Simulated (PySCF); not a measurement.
**NMR shielding calculation, with input and output: C6H9FO3**

System: C6H9FO3.
Method: GIAO PBE0/pcSseg-1 NMR shielding, non-relativistic, gas phase (PySCF 2.14.0).

The geometry comes from this level: GFN2-xTB. Figures and captions count atoms from 1; the log counts them from 0 in places.

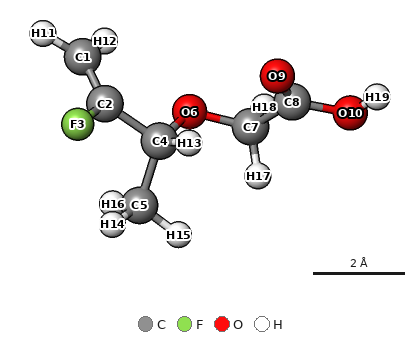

The structure as given in the input (ball-and-stick view, seen on its broad side; atoms are numbered from 1 in the order of the input). Bond lengths as drawn: C–C 1.32 to 1.54 Å, C–F 1.36 Å, C–H 1.07 to 1.10 Å, C–O 1.20 to 1.42 Å and H–O 0.97 Å.

## The input
```
{"job": {"xc": "PBE0", "basis": "pcSseg-1", "kind": "nmr", "pop": false}, "charge": 0, "multiplicity": 1}
C     -2.086541    -0.203498    -1.838163
C     -1.760702     0.582719    -0.834258
F     -2.456484     1.723287    -0.603075
C     -0.665840     0.385304     0.179262
C     -1.282000     0.153920     1.566444
O      0.118154    -0.721188    -0.244942
C      1.412582    -0.783940     0.279736
C      2.363977     0.267464    -0.273211
O      2.078337     1.177776    -0.997728
O      3.608599     0.052134     0.172453
H     -2.895435     0.041755    -2.501909
H     -1.527652    -1.102108    -2.008820
H     -0.059230     1.301953     0.195596
H     -1.960015     0.969081     1.803288
H     -0.512102     0.110737     2.333221
H     -1.834727    -0.782546     1.565319
H      1.428666    -0.707151     1.376971
H      1.804266    -1.768017     0.006730
H      4.216344     0.720451    -0.184377
```

The first line tells a small driver script what to run in PySCF; the rest is the geometry in Å.

Hardware: 1 CPU thread, shared host.

Launched with:
```bash
OMP_NUM_THREADS=1 python <driver script> task.json out
```

## What the program printed
```
coarse grid: 16440 points
cycle   1  E = -558.5519239274  dE =  1.616e+00  |g| = 1.128e+00  |ddm| = 3.848e+00
cycle   2  E = -558.1122600962  dE =  4.397e-01  |g| = 1.918e+00  |ddm| = 2.063e+00
cycle   3  E = -558.7667327066  dE = -6.545e-01  |g| = 3.245e-01  |ddm| = 1.457e+00
cycle   4  E = -558.7845834273  dE = -1.785e-02  |g| = 1.022e-01  |ddm| = 2.503e-01
cycle   5  E = -558.7862209996  dE = -1.638e-03  |g| = 2.737e-02  |ddm| = 7.171e-02
cycle   6  E = -558.7863820998  dE = -1.611e-04  |g| = 7.620e-03  |ddm| = 2.546e-02
cycle   7  E = -558.7863924145  dE = -1.031e-05  |g| = 2.992e-03  |ddm| = 7.087e-03
cycle   8  E = -558.7863944139  dE = -1.999e-06  |g| = 4.933e-04  |ddm| = 2.489e-03
final grid: 160824 points
cycle   9  E = -558.8842270528  dE = -4.233e-05  |g| = 1.518e-02  |ddm| = 2.989e-02
cycle  10  E = -558.8841691935  dE =  5.786e-05  |g| = 2.378e-02  |ddm| = 2.333e-02
cycle  11  E = -558.8842681060  dE = -9.891e-05  |g| = 2.960e-03  |ddm| = 1.495e-02
cycle  12  E = -558.8842697559  dE = -1.650e-06  |g| = 5.781e-04  |ddm| = 2.111e-03
cycle  13  E = -558.8842698086  dE = -5.263e-08  |g| = 1.641e-04  |ddm| = 4.840e-04
cycle  14  E = -558.8842698138  dE = -5.271e-09  |g| = 3.663e-05  |ddm| = 1.454e-04
cycle  15  E = -558.8842698141  dE = -2.290e-10  |g| = 1.588e-05  |ddm| = 4.251e-05
```

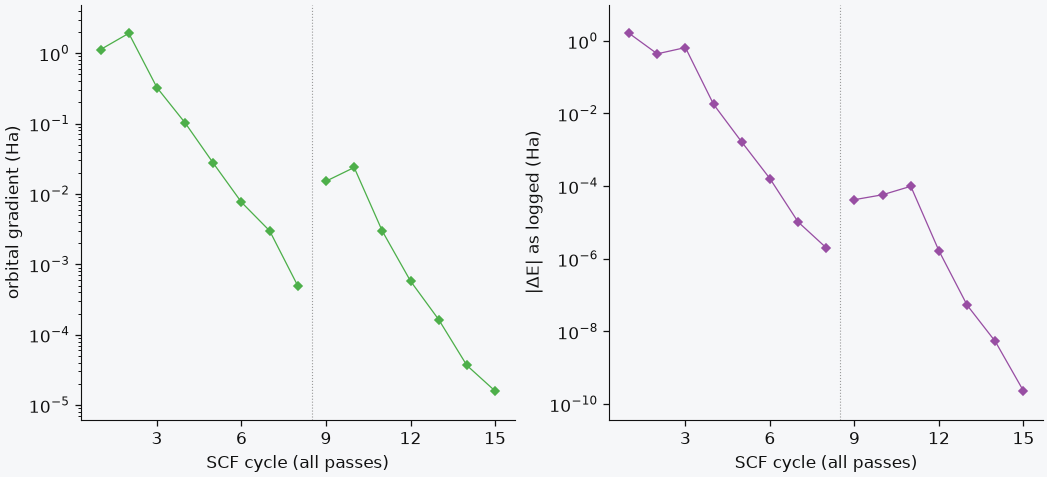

Convergence of the self-consistent field: orbital gradient and size of the energy change against the SCF cycle. The dotted line marks the change from a coarse to the final integration grid. The first 8 cycles use a coarse grid, the final grid takes over at cycle 9, and the field converges after 15 cycles in all.

```
converged SCF energy = -558.8842698141

GIAO shielding tensors (ppm)
atom      isotropic    diamagn.    paramagn.     s11        s22        s33       span
  0 C       92.661     258.574    -165.913     -6.792    112.069    172.706    179.498
  1 C        8.220     255.580    -247.360   -102.591     59.635     67.618    170.209
  2 F      281.872     475.535    -193.663    188.464    293.342    363.810    175.346
  3 C      112.403     245.781    -133.379     87.186     98.767    151.254     64.068
  4 C      168.861     249.399     -80.538    148.128    168.029    190.425     42.297
  5 O      289.067     401.309    -112.241    268.197    280.516    318.489     50.292
  6 C      121.497     245.274    -123.777     93.905    104.288    166.297     72.393
  7 C       11.119     255.037    -243.918    -95.360     54.497     74.220    169.580
  8 O     -103.442     405.160    -508.601   -365.291   -229.695    284.662    649.952
  9 O      134.671     388.638    -253.967    -17.962    159.403    262.573    280.536
 10 H       26.708      28.374      -1.666     23.937     25.076     31.110      7.173
 11 H       26.706      34.050      -7.344     23.831     24.746     31.541      7.710
 12 H       27.116      33.389      -6.273     22.452     28.839     30.058      7.606
 13 H       30.277      29.807       0.470     25.518     29.041     36.273     10.755
 14 H       30.115      31.190      -1.075     25.214     29.506     35.625     10.412
 15 H       30.825      30.526       0.299     27.574     28.333     36.568      8.995
 16 H       27.335      30.570      -3.235     22.298     27.476     32.232      9.934
 17 H       27.225      28.829      -1.604     22.040     26.831     32.805     10.765
 18 H       25.549      28.376      -2.827     19.743     22.568     34.336     14.593
```

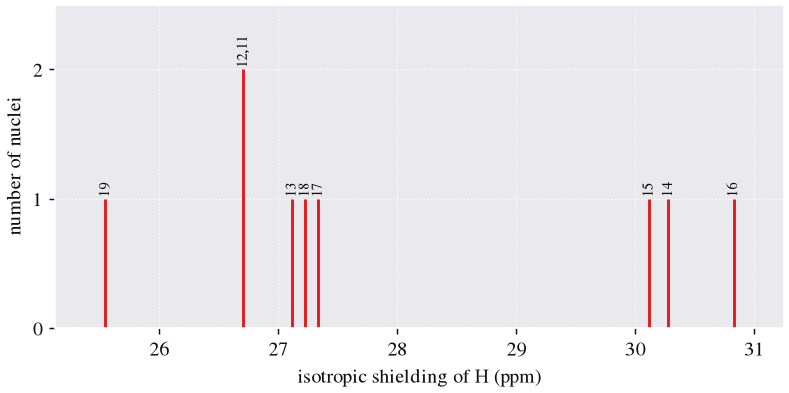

Isotropic shieldings of the hydrogen nuclei in this fixed geometry, labelled by atom number; shielding grows to the right, so chemical shift grows to the left. The least shielded is H19 (25.5 ppm), the most shielded H16 (30.8 ppm).

## Key numbers

| quantity | value |
| --- | --- |
| outcome | converged |
| total energy | −558.884270 hartree |
| HOMO | −7.28 eV |
| LUMO | 0.00 eV |
| dipole moment | 3.24 D |
| isotropic shielding, C | 8.2 to 168.9 ppm |
| isotropic shielding, F | 281.9 ppm |
| isotropic shielding, O | −103.4 to 289.1 ppm |
| isotropic shielding, H | 25.5 to 30.8 ppm |
| wall time | 36 s |
| peak memory | 1.1 GiB |

Hardware used: one thread of Arm Neoverse V1. The machine was shared with other jobs.
